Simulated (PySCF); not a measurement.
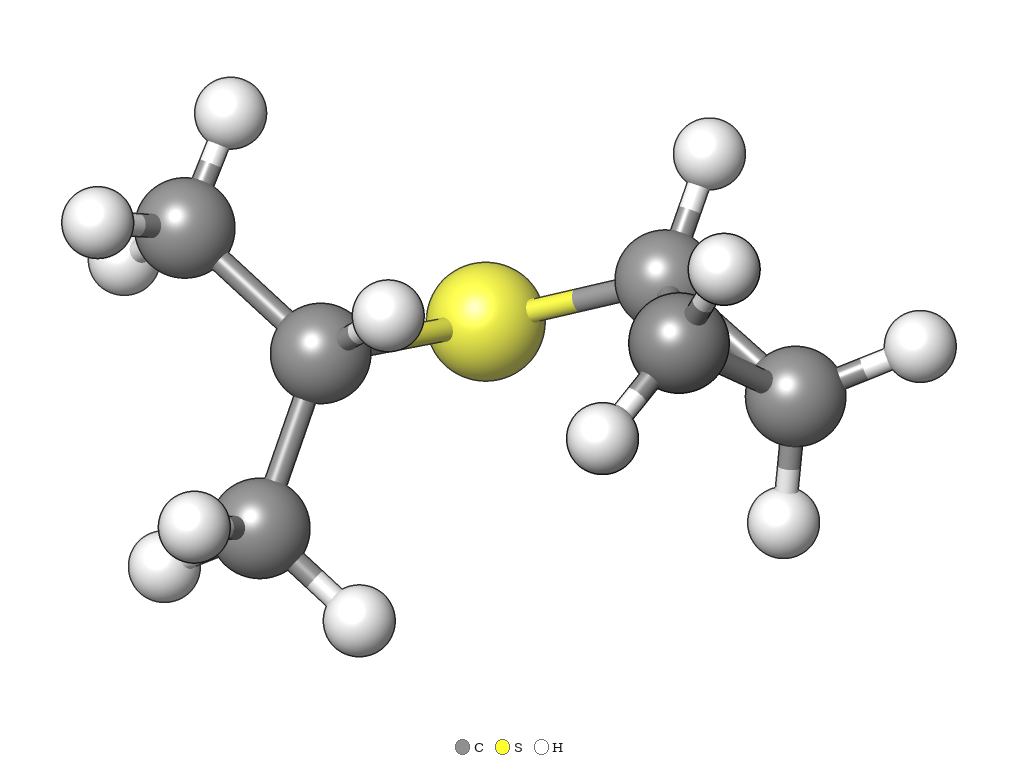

Geometry: a frame of a GFN2-xTB molecular-dynamics simulation, not a minimum. Properties computed with PBE0/pcSseg-1, gas phase (PySCF 2.14.0).

Computed properties:

The species is C₆H₁₂S (`CC(C)SC1CC1`).
- dipole moment: 2.17 D
- HOMO energy (Kohn–Sham orbital): −6.19 eV
- LUMO energy (Kohn–Sham orbital): 0.90 eV
- HOMO–LUMO gap: 7.09 eV

Time and hardware: the PBE0/pcSseg-1 NMR shielding run behind this (19 atoms in its input) took 61 s (wall time) on one thread (processor not recorded).
